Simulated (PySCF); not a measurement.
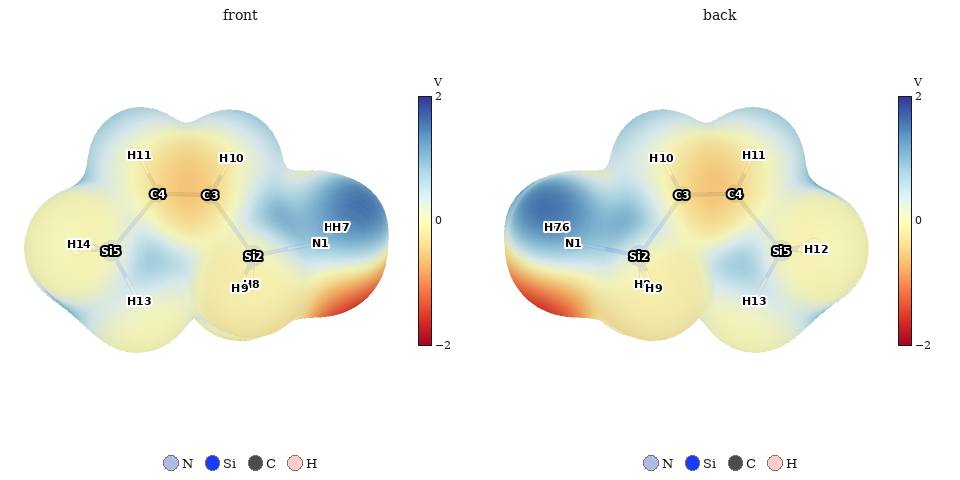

C2H9NSi2 (SMILES N[SiH2]/C=C\[SiH3]). The electrostatic potential painted on the density surface at 0.002 e/bohr³, seen from the front and from behind; red is negative and blue positive.

Geometry: GFN2-xTB.

Computed with PySCF, PBE0/pcSseg-1, SCF density, gas phase, non-relativistic.

| atom | x (Å) | y (Å) | z (Å) |
| --- | --- | --- | --- |
| N | 2.8333 | -0.6770 | 0.1331 |
| Si | 1.1085 | -0.7321 | 0.1729 |
| C | 0.2712 | 0.9397 | -0.1184 |
| C | -1.0356 | 1.1805 | -0.2063 |
| Si | -2.4448 | -0.0536 | -0.0646 |
| H | 3.2965 | -0.4841 | -0.7398 |
| H | 3.3305 | -0.2287 | 0.8851 |
| H | 0.7902 | -1.2187 | 1.5172 |
| H | 0.7492 | -1.6644 | -0.8979 |
| H | 0.9462 | 1.7888 | -0.2229 |
| H | -1.3562 | 2.2062 | -0.3811 |
| H | -3.1643 | -0.0835 | -1.3440 |
| H | -1.9628 | -1.3935 | 0.2649 |
| H | -3.3626 | 0.4198 | 0.9794 |

Describe the electrostatic potential map.

Answer. The most negative region (about −1.5 V) lies over N1, the most positive (about +1.6 V) over H6 and H7. N1 is a likely acceptor of a hydrogen bond.

How polar is the molecule by this calculation?

Answer. Its dipole moment is 1.71 D.

Time and hardware: the PBE0/pcSseg-1 NMR shielding run behind this (14 atoms in its input) took 29 s of wall time on one thread of Intel Xeon at 2.7 GHz, with a peak memory of 0.71 GiB. The host was shared, so the time is rough.
